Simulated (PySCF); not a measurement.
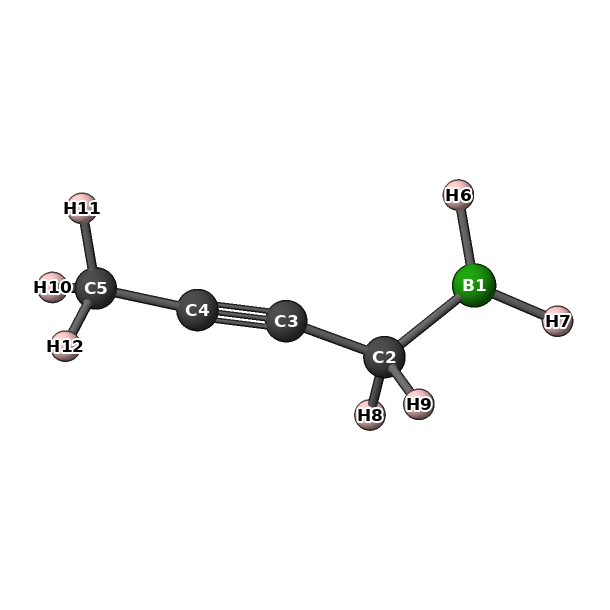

The questions are on isotropic NMR shieldings of the C atoms. Geometry: a distorted geometry made from a computed GFN2-xTB structure, not a minimum. Properties computed with GIAO PBE0/pcSseg-1 NMR shielding, non-relativistic, gas phase (PySCF 2.14.0).

List the isotropic NMR shieldings of the C atoms.

| atom | σ (ppm) |
| --- | --- |
| C2 | 155.6 |
| C3 | 99.7 |
| C4 | 103.8 |
| C5 | 181.0 |

Cost: the PBE0/pcSseg-1 NMR shielding run behind this (12 atoms in its input) took 10 s on one thread (processor not recorded).
